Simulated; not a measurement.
System: the U⁸¹⁺ ion, configuration [Ne] 3s1 (high spin). The calculation used the in-house radial solver at this level: scalar-relativistic Kohn-Sham, BLYP, spin-polarised, spherical densities, finite nucleus.

Wanted: the electron density ρ(r) on a logarithmic scale.

The density falls from 2.5×10⁶ electrons/bohr³ at the inner end (r = 0.00055 bohr) to 0.001 at r = 0.393 bohr, a common measure of the size of an atom or ion. The highest occupied orbital, 3s up (⟨r⟩ = 0.137 bohr, −12.14 keV), is also the most diffuse and sets the fall-off far out: over the last part drawn ln ρ falls by 50 per bohr, against 2√(−2ε) = 60 for the pure exponential. The steps in the slope mark the shells; the radial density has its minima at 0.019 bohr.

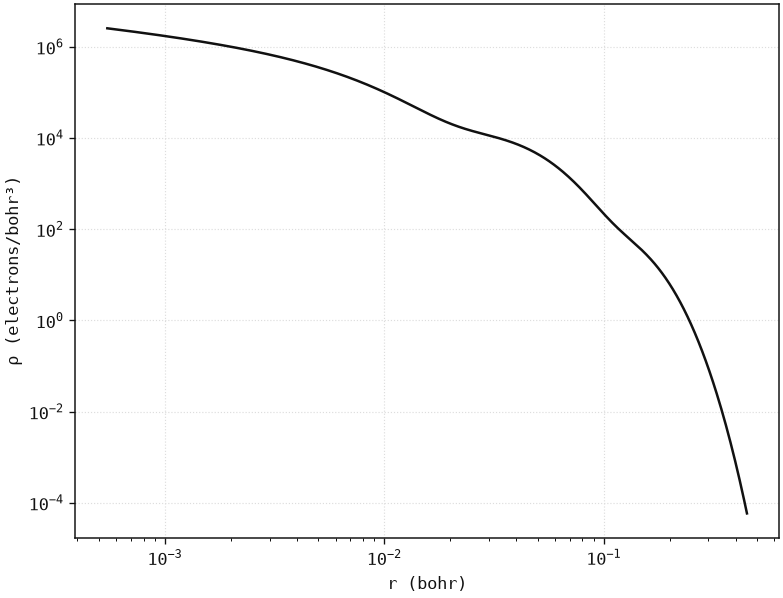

The run behind this took 0.12 s of wall time on one thread (processor not recorded).
